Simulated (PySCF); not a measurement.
Molecule: C₇H₁₄Se, SMILES C[C@@H]1CCCC[Se]C1.

Simulated rotational absorption lines between 18 and 26 GHz at 1.5 K: rigid rotor with the equilibrium constants and dipole of one optimised conformer (PBE0-D3(BJ)/def2-SVP, PySCF), commonest isotopes; no centrifugal distortion, hyperfine structure, internal rotation or nuclear-spin weights; lines within 1 MHz of each other are summed.

Q: What are the rotational constants, and what kind of rotor is it?

A: Rotational constants A, B, C = 1.914, 1.155, 0.8164 GHz; Ray's κ = −0.38, an asymmetric top on the prolate side.

Q: Which dipole components drive the lines?

A:
|μa|, |μb|, |μc| = 1.23, 0.80, 0.64 D; a-type lines carry 43 % of the intensity in this range.

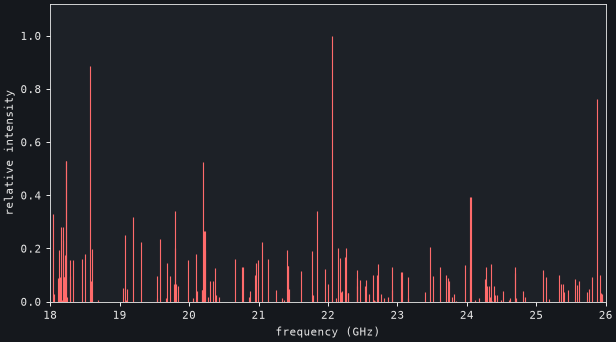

Caveats: coarse grid, loose stop and no frequency check, small forces are noise and the end may be a saddle.

Time and hardware: the PBE0-D3(BJ)/def2-SVP geometry optimisation behind this (22 atoms in its input) took 1.9 min on one thread (processor not recorded).
